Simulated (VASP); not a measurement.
# SiO2 (Cristobalite): structure and properties in VASP, part 3 of 7

What structure does SiO2 (Cristobalite) take at this level, and what are its properties? The start is a cell from a database of measured crystal structures.

VASP 6.6.1; PBE; plane waves and PAW (Si, O).

So far, gap on the k-mesh (eV): step 2 (full relaxation (PBE)) 5.51; step 3 (k-mesh 5×5×3) 5.50.

The database entry behind the starting cell lists a temperature of 340 K, so it need not match the best structure at ambient conditions.

## Step 4: Density, ELF and potential (PBE)

The relaxed cell gets a fresh self-consistent run, on a basis set for its own volume, to fix the density and to check the remaining stress.

The input, INCAR:

```
SYSTEM = SiO2
PREC = Accurate
ENCUT = 520
EDIFF = 1E-06
NELM = 100
ISMEAR = 0
SIGMA = 0.05
LREAL = .FALSE.
ALGO = Normal
GGA = PE
NBANDS = 44
LORBIT = 11
LWAVE = .FALSE.
LCHARG = .TRUE.
ISIF = 2
LELF = .TRUE.
LVHAR = .TRUE.
```

The input, POSCAR:

```
SiO2
1.0
    5.0878797898      0.0000000000      0.0000000000
    0.0000000000      5.0878797898      0.0000000000
    0.0000000000      0.0000000000      7.0989239503
Si O
4 8
Direct
    0.2939156552      0.2939156552      0.0000000000
    0.2060843448      0.7939156552      0.2500000000
    0.7060843448      0.7060843448      0.5000000000
    0.7939156552      0.2060843448      0.7500000000
    0.2413494517      0.0931097110      0.1739663312
    0.4068902890      0.7413494517      0.4239663312
    0.7586505483      0.9068902890      0.6739663312
    0.5931097110      0.2586505483      0.9239663312
    0.7413494517      0.4068902890      0.5760336688
    0.9068902890      0.7586505483      0.3260336688
    0.2586505483      0.5931097110      0.0760336688
    0.0931097110      0.2413494517      0.8260336688
```

The input, KPOINTS:

```
Automatic mesh
0
Gamma
5 5 3
0 0 0
```

Potentials, in the order of the species: Si and O (PBE family, release 64).

Launch:

```console
mpirun -np 8 vasp_std
```

The log of the run:

```text
[banner, memory and clock lines left out]
running    8 mpi-ranks, on    1 nodes
 distrk:  each k-point on    8 cores,    1 groups
 distr:  one band on    1 cores,    8 groups

 POSCAR found type information on POSCAR SiO
 POSCAR found :  2 types and      12 ions
 [... a notice as in an earlier step ...]

 LDA part: xc-table for (Slater+PW92), standard interpolation
|                                                                             |
|           W    W    AA    RRRRR   N    N  II  N    N   GGGG   !!!           |
|           W    W   A  A   R    R  NN   N  II  NN   N  G    G  !!!           |
|           W    W  A    A  R    R  N N  N  II  N N  N  G       !!!           |
|           W WW W  AAAAAA  RRRRR   N  N N  II  N  N N  G  GGG   !            |
|           WW  WW  A    A  R   R   N   NN  II  N   NN  G    G                |
|           W    W  A    A  R    R  N    N  II  N    N   GGGG   !!!           |
|                                                                             |
|     The number of bands has been changed from the values supplied in        |
|     The orbitals not found in the WAVECAR file will be initialized with     |
|     random numbers, which is usually adequate. For correlated               |
|     calculations, however, you should redo the groundstate calculation.     |
|     I found NBANDS = 44. Now, NBANDS = 48.                                  |
|                                                                             |

 POSCAR, INCAR and KPOINTS ok, starting setup
 FFT: planning ... GRIDC
 FFT: planning ... GRID_SOFT
 FFT: planning ... GRID
 WAVECAR not read
 entering main loop
       N       E                     dE             d eps       ncg     rms          rms(c)
DAV:   1     0.391885856638E+03    0.39189E+03   -0.32046E+04  1152   0.120E+03
DAV:   2    -0.771287870900E+02   -0.46901E+03   -0.45358E+03  1480   0.292E+02
DAV:   3    -0.107480740265E+03   -0.30352E+02   -0.30189E+02  1432   0.771E+01
DAV:   4    -0.107850713639E+03   -0.36997E+00   -0.36942E+00  1448   0.953E+00
DAV:   5    -0.107856019538E+03   -0.53059E-02   -0.53049E-02  1424   0.113E+00    0.288E+01
DAV:   6    -0.949018129295E+02    0.12954E+02   -0.43406E+01  1352   0.297E+01    0.139E+01
DAV:   7    -0.949427982795E+02   -0.40985E-01   -0.16282E+00  1384   0.486E+00    0.493E+00
DAV:   8    -0.949292295081E+02    0.13569E-01   -0.73402E-02  1424   0.160E+00    0.205E+00
DAV:   9    -0.949392114206E+02   -0.99819E-02   -0.46431E-02  1368   0.116E+00    0.349E-01
DAV:  10    -0.949417922909E+02   -0.25809E-02   -0.31437E-03  1304   0.250E-01    0.110E-01
DAV:  11    -0.949418521115E+02   -0.59821E-04   -0.74333E-04  1360   0.144E-01    0.214E-02
DAV:  12    -0.949418640032E+02   -0.11892E-04   -0.23338E-05  1440   0.231E-02    0.209E-02
DAV:  13    -0.949418679284E+02   -0.39252E-05   -0.78039E-06  1240   0.138E-02    0.367E-03
DAV:  14    -0.949418684645E+02   -0.53610E-06   -0.29231E-07  1000   0.306E-03
   1 F= -.94941868E+02 E0= -.94941868E+02  d E =-.309170E-18
```

The job ended after 17 s (8 MPI ranks of AMD EPYC 7R43, shared host; peak memory 0.96 GiB; 2.2 min of CPU time).

OUTCAR, selected parts (step 4):

```text
  LATTYP: Found a simple tetragonal cell.
 ALAT       =     5.0878797898
 C/A-ratio  =     1.3952617286

 Found     12 irreducible k-points:

   k-points           NKPTS =     12   k-points in BZ     NKDIM =     12   number of bands    NBANDS=     48

   ENCUT  =  520.0 eV  38.22 Ry    6.18 a.u.   9.46  9.46 13.20*2*pi/ulx,y,z

   NELECT =      64.0000    total number of electrons

 E-fermi :  -0.0066

 k-point     2 :       0.2000    0.0000    0.0000
  band No.  band energies     occupation
    ...
     28      -1.4434      2.00000
     29      -1.0134      2.00000
     30      -0.6894      2.00000
     31      -0.5838      2.00000
     32      -0.4222      2.00000
     33       5.6025      0.00000
     34       8.4437      0.00000
     35       8.4586      0.00000
     36       8.5694      0.00000
     37       8.6765      0.00000
    ...

 k-point     3 :       0.4000    0.0000    0.0000
  band No.  band energies     occupation
    ...
     28      -1.1188      2.00000
     29      -1.0884      2.00000
     30      -0.8538      2.00000
     31      -0.7186      2.00000
     32      -0.6866      2.00000
     33       6.5754      0.00000
     34       7.7770      0.00000
     35       8.7014      0.00000
     36       8.8197      0.00000
     37       8.9629      0.00000
    ...

  Total       -0.0447136     -0.0447136      0.0299841      0.0000000      0.0000000     -0.0000000
  in kB       -0.3898381     -0.3898381      0.2614180      0.0000000      0.0000000     -0.0000000
  external PRESSURE =      -0.1727527 kB  Pullay stress =       0.0000000 kB

  energy-cutoff  :      520.00
  volume of cell :      183.77
      direct lattice vectors                 reciprocal lattice vectors
     5.087879790  0.000000000  0.000000000     0.196545524  0.000000000  0.000000000
     0.000000000  5.087879790  0.000000000     0.000000000  0.196545524  0.000000000
     0.000000000  0.000000000  7.098923950     0.000000000  0.000000000  0.140866420

 POSITION                                       TOTAL-FORCE (eV/Angst)
 -----------------------------------------------------------------------------------
      1.49541      1.49541      0.00000         0.003803      0.003803     -0.000000
      1.04853      4.03935      1.77473        -0.003803      0.003803     -0.000000
      3.59247      3.59247      3.54946        -0.003803     -0.003803     -0.000000
      4.03935      1.04853      5.32419         0.003803     -0.003803     -0.000000
      1.22796      0.47373      1.23497        -0.004272     -0.006467     -0.002319
      2.07021      3.77190      3.00970         0.006467     -0.004272     -0.002319
      3.85992      4.61415      4.78444         0.004272      0.006467     -0.002319
      3.01767      1.31598      6.55917        -0.006467      0.004272     -0.002319
      3.77190      2.07021      4.08922        -0.004272      0.006467      0.002319
      4.61415      3.85992      2.31449         0.006467      0.004272      0.002319
      1.31598      3.01767      0.53976         0.004272     -0.006467      0.002319
      0.47373      1.22796      5.86395        -0.006467     -0.004272      0.002319
 -----------------------------------------------------------------------------------
    total drift:                                0.000000     -0.000000      0.000000

  FREE ENERGIE OF THE ION-ELECTRON SYSTEM (eV)
  ---------------------------------------------------
  free  energy   TOTEN  =       -94.9418684645 eV

  energy  without entropy=      -94.9418684645  energy(sigma->0) =      -94.94186846

[... 7 parts as in an earlier step ...]

[... 4 further parts left out ...]
```

This step gave:

```
SCF cycles          : 14
bands               : 48
free energy (TOTEN) : -94.9419 eV
Fermi energy        : -0.0066 eV
pressure            : -0.01728 GPa
```

Valence electrons inside each PAW sphere by angular momentum. Sphere charges, by row:

| atom | s (e) | p (e) | d (e) | tot (e) |
| --- | --- | --- | --- | --- |
| Si1 | 0.635 | 0.978 | 0 | 1.613 |
| Si2 | 0.635 | 0.978 | 0 | 1.613 |
| Si3 | 0.635 | 0.978 | 0 | 1.613 |
| Si4 | 0.635 | 0.978 | 0 | 1.613 |
| O5 | 1.546 | 3.692 | 0 | 5.238 |
| O6 | 1.546 | 3.692 | 0 | 5.238 |
| O7 | 1.546 | 3.692 | 0 | 5.238 |
| O8 | 1.546 | 3.692 | 0 | 5.238 |
| O9 | 1.546 | 3.692 | 0 | 5.238 |
| O10 | 1.546 | 3.692 | 0 | 5.238 |
| O11 | 1.546 | 3.692 | 0 | 5.238 |
| O12 | 1.546 | 3.692 | 0 | 5.238 |

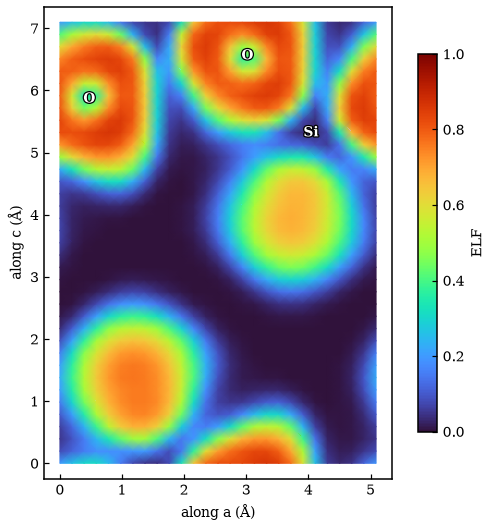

ELF in the ac plane at fractional y = 0.241, with atoms of Si and O within 0.2 Å of it. It is the smooth field of the valence electrons, not physical close to the nuclei.

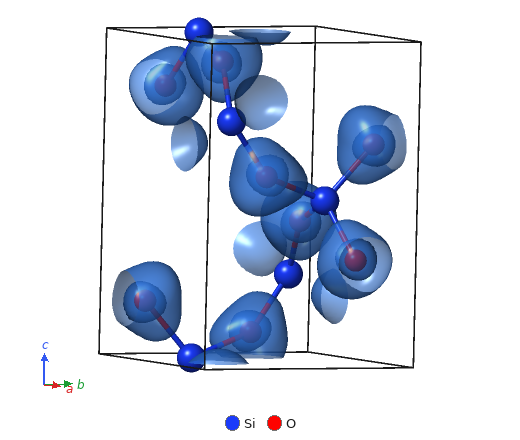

Surface of ELF = 0.78.

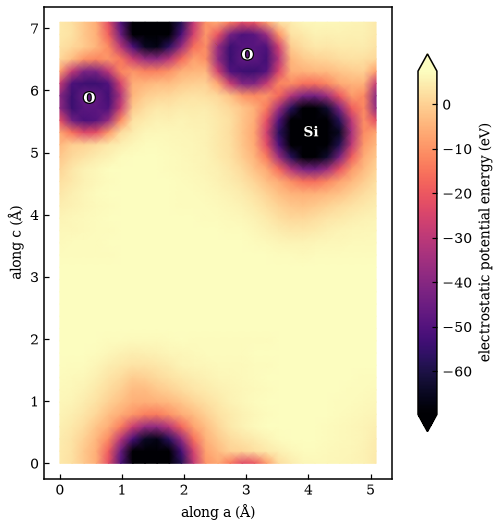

Electrostatic potential energy in the ac plane at fractional y = 0.241, with atoms of Si and O within 0.2 Å of it. With pseudopotentials it is smooth inside the atoms' cores, unlike the true potential.

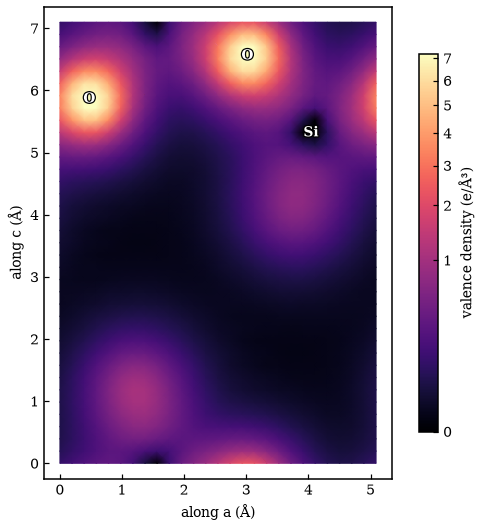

Valence density in the ac plane at fractional y = 0.241, with atoms of Si and O within 0.2 Å of it. It is the smooth field of the valence electrons, not physical close to the nuclei. The colour scale is stretched toward low values.

In this run the pressure is -0.02 GPa, small enough to go on.

## Step 5: Band structure (PBE)

The mesh alone shows little of the dispersion and can miss band extrema, so KPOINTS_OPT adds a path through the symmetry points after the self-consistent cycle.

The input, INCAR:

```
SYSTEM = SiO2
PREC = Accurate
ENCUT = 520
EDIFF = 1E-06
NELM = 100
ISMEAR = 0
SIGMA = 0.05
LREAL = .FALSE.
ALGO = Normal
GGA = PE
NBANDS = 60
LORBIT = 11
LWAVE = .FALSE.
LCHARG = .FALSE.
KPAR = 8
```

POSCAR is that of step 4.

KPOINTS is that of step 4.

The input, KPOINTS_OPT:

```
Line mode
12
Line-mode
Reciprocal
  0.00000000   0.00000000   0.00000000 GAMMA
  0.00000000   0.50000000   0.00000000 X

  0.00000000   0.50000000   0.00000000 X
  0.50000000   0.50000000   0.00000000 M

  0.50000000   0.50000000   0.00000000 M
  0.00000000   0.00000000   0.00000000 GAMMA

  0.00000000   0.00000000   0.00000000 GAMMA
  0.00000000   0.00000000   0.50000000 Z

  0.00000000   0.00000000   0.50000000 Z
  0.00000000   0.50000000   0.50000000 R

  0.00000000   0.50000000   0.50000000 R
  0.50000000   0.50000000   0.50000000 A

  0.50000000   0.50000000   0.50000000 A
  0.00000000   0.00000000   0.50000000 Z

  0.00000000   0.50000000   0.00000000 X
  0.00000000   0.50000000   0.50000000 R

  0.50000000   0.50000000   0.00000000 M
  0.50000000   0.50000000   0.50000000 A
```

Launch:

```console
mpirun -np 8 vasp_std
```

The log of the run:

```text
[... set-up lines as in an earlier step ...]
 entering main loop
       N       E                     dE             d eps       ncg     rms          rms(c)
DAV:   1     0.340835723562E+03    0.34084E+03   -0.31179E+04  1448   0.964E+02
DAV:   2    -0.822264409424E+02   -0.42306E+03   -0.40694E+03  1756   0.247E+02
DAV:   3    -0.107603736591E+03   -0.25377E+02   -0.25175E+02  1808   0.590E+01
DAV:   4    -0.107853431626E+03   -0.24970E+00   -0.24955E+00  1696   0.653E+00
DAV:   5    -0.107856087860E+03   -0.26562E-02   -0.26560E-02  1792   0.652E-01    0.289E+01
DAV:   6    -0.949276761796E+02    0.12928E+02   -0.33033E+01  1580   0.238E+01    0.140E+01
DAV:   7    -0.949428642155E+02   -0.15188E-01   -0.12125E+00  1648   0.380E+00    0.492E+00
DAV:   8    -0.949285322787E+02    0.14332E-01   -0.54307E-02  1740   0.126E+00    0.205E+00
DAV:   9    -0.949391134025E+02   -0.10581E-01   -0.41405E-02  1608   0.946E-01    0.357E-01
DAV:  10    -0.949418149897E+02   -0.27016E-02   -0.27531E-03  1536   0.197E-01    0.922E-02
DAV:  11    -0.949418517021E+02   -0.36712E-04   -0.38808E-04  1760   0.955E-02    0.279E-02
DAV:  12    -0.949418644766E+02   -0.12774E-04   -0.24351E-05  1608   0.185E-02    0.232E-02
DAV:  13    -0.949418679475E+02   -0.34709E-05   -0.62828E-06  1456   0.112E-02    0.359E-03
DAV:  14    -0.949418684656E+02   -0.51804E-06   -0.27030E-07  1328   0.245E-03
   1 F= -.94941868E+02 E0= -.94941868E+02  d E =-.240172E-11
 Start KPOINTS_OPT (optional k-point list driver)
k-point batch [1-12\108]
       N       E                     dE             ncg
DAV:   1    -0.549964126054E+03   -0.80705E+04     1440
DAV:   2    -0.521773144627E+04   -0.46678E+04     1764
DAV:   3    -0.551994011029E+04   -0.30221E+03     1808
DAV:   4    -0.552296388791E+04   -0.30238E+01     1704
DAV:   5    -0.552299960014E+04   -0.35712E-01     1812
DAV:   6    -0.552300023106E+04   -0.63092E-03     1728
DAV:   7    -0.552300024523E+04   -0.14167E-04     1852
DAV:   8    -0.552300024555E+04   -0.32269E-06     1304
[...]
k-point batch [97-108\108]
       N       E                     dE             ncg
DAV:   1    -0.575576757682E+03   -0.21810E+05     1440
DAV:   2    -0.527347844597E+04   -0.46979E+04     1756
DAV:   3    -0.554786776903E+04   -0.27439E+03     1824
DAV:   4    -0.555066022355E+04   -0.27925E+01     1688
DAV:   5    -0.555069214805E+04   -0.31925E-01     1680
DAV:   6    -0.555069269696E+04   -0.54891E-03     1672
DAV:   7    -0.555069270893E+04   -0.11971E-04     1652
DAV:   8    -0.555069270919E+04   -0.25664E-06     1300
```

Run time: 1.9 min. Hardware: 8 MPI ranks; peak memory 3.3 GiB.

OUTCAR, selected parts (step 5):

```text
   k-points           NKPTS =     12   k-points in BZ     NKDIM =     12   number of bands    NBANDS=     60

   NELECT =      64.0000    total number of electrons

 E-fermi :  -0.0841

 k-point     4 :       0.2000    0.2000    0.0000
  band No.  band energies     occupation
    ...
     28      -1.2357      2.00000
     29      -1.1295      2.00000
     30      -0.7443      2.00000
     31      -0.6986      2.00000
     32      -0.5094      2.00000
     33       5.9762      0.00000
     34       8.3420      0.00000
     35       8.5577      0.00000
     36       8.7128      0.00000
     37       8.7754      0.00000
    ...

  Total       -0.0438350     -0.0438350      0.0308877      0.0000000      0.0000000      0.0000000
  in kB       -0.3821777     -0.3821777      0.2692962      0.0000000      0.0000000      0.0000000
  external PRESSURE =      -0.1650197 kB  Pullay stress =       0.0000000 kB

 POSITION                                       TOTAL-FORCE (eV/Angst)
 -----------------------------------------------------------------------------------
      1.49541      1.49541      0.00000         0.003804      0.003804      0.000000
      1.04853      4.03935      1.77473        -0.003804      0.003804     -0.000000
      3.59247      3.59247      3.54946        -0.003804     -0.003804      0.000000
      4.03935      1.04853      5.32419         0.003804     -0.003804     -0.000000
      1.22796      0.47373      1.23497        -0.004260     -0.006487     -0.002352
      2.07021      3.77190      3.00970         0.006487     -0.004260     -0.002352
      3.85992      4.61415      4.78444         0.004260      0.006487     -0.002352
      3.01767      1.31598      6.55917        -0.006487      0.004260     -0.002352
      3.77190      2.07021      4.08922        -0.004260      0.006487      0.002352
      4.61415      3.85992      2.31449         0.006487      0.004260      0.002352
      1.31598      3.01767      0.53976         0.004260     -0.006487      0.002352
      0.47373      1.22796      5.86395        -0.006487     -0.004260      0.002352
 -----------------------------------------------------------------------------------
    total drift:                                0.000000     -0.000000      0.000000

  FREE ENERGIE OF THE ION-ELECTRON SYSTEM (eV)
  ---------------------------------------------------
  free  energy   TOTEN  =       -94.9418684656 eV

  energy  without entropy=      -94.9418684656  energy(sigma->0) =      -94.94186847

[... 13 parts as in an earlier step ...]

[... 3 further parts left out ...]
```

This step gave:

| Property | Result |
| --- | --- |
| bands | 60 |
| Fermi energy | -0.0841 eV |
| pressure | -0.01650 GPa |
| least gap on mesh and path | 5.504 eV |
| least direct gap on mesh and path | 5.504 eV |

The electronic bands at the labelled points (eV, zero at the valence-band top; v1 is the highest filled band, c1 the lowest empty one):

| point | v4 | v3 | v2 | v1 | c1 | c2 | c3 | c4 |
| --- | --- | --- | --- | --- | --- | --- | --- | --- |
| Γ | -0.67 | -0.25 | -0.25 | 0.00 | 5.50 | 8.65 | 8.65 | 8.87 |
| X | -0.63 | -0.63 | -0.45 | -0.45 | 7.47 | 7.47 | 9.10 | 9.10 |
| M | -0.59 | -0.59 | -0.55 | -0.55 | 8.49 | 8.49 | 8.57 | 8.57 |
| Γ | -0.67 | -0.25 | -0.25 | 0.00 | 5.50 | 8.65 | 8.65 | 8.87 |
| Z | -0.49 | -0.49 | -0.39 | -0.39 | 6.69 | 6.69 | 9.31 | 9.31 |
| R | -0.92 | -0.92 | -0.16 | -0.16 | 7.70 | 7.70 | 8.70 | 8.70 |
| A | -0.64 | -0.64 | -0.64 | -0.64 | 9.00 | 9.00 | 9.00 | 9.00 |
| Z | -0.49 | -0.49 | -0.39 | -0.39 | 6.69 | 6.69 | 9.31 | 9.31 |
| jump to X | -0.63 | -0.63 | -0.45 | -0.45 | 7.47 | 7.47 | 9.10 | 9.10 |
| R | -0.92 | -0.92 | -0.16 | -0.16 | 7.70 | 7.70 | 8.70 | 8.70 |
| jump to M | -0.59 | -0.59 | -0.55 | -0.55 | 8.49 | 8.49 | 8.57 | 8.57 |
| A | -0.64 | -0.64 | -0.64 | -0.64 | 9.00 | 9.00 | 9.00 | 9.00 |

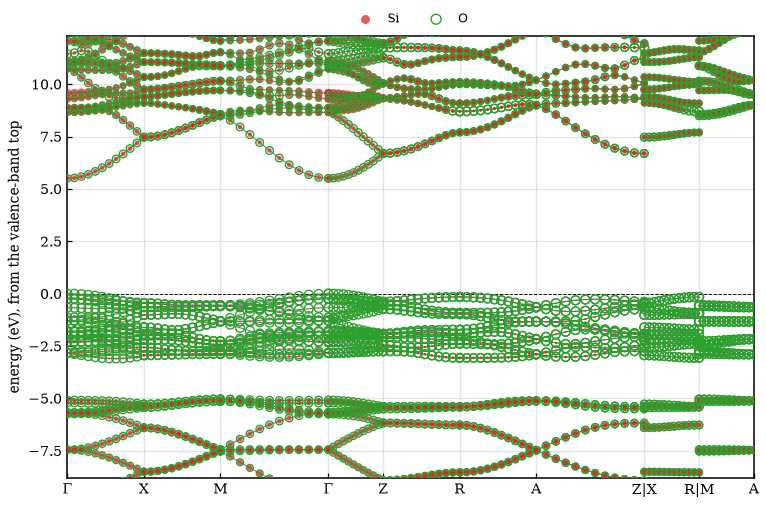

Electronic bands along the path; dots are coloured as in the legend, and their area grows with the weight.

The path finds the gap of the mesh within 0.02 eV, so the mesh comes close to both band edges.

(Part 3 of 7 ends here.)

[Lines on the potential files, build, host, timing and source positions are cut from VASP's logs without a mark.]

[Logs are printed without paths, hosts, clocks, repeated set-up lines and the standing remarks that a program may print on its own settings, such as how far it seeks lower states.]

[Hosts, paths, dates, database ids (printed as entryN), source tags and the programs' standing remarks are cut or masked in the printed files.]

[A measured line is paired with the nearest computed mode of its activity, which favours agreement.]

[In band tables of VASP the shares of atoms and orbitals are scaled to a sum of 1 inside the atoms' spheres.]
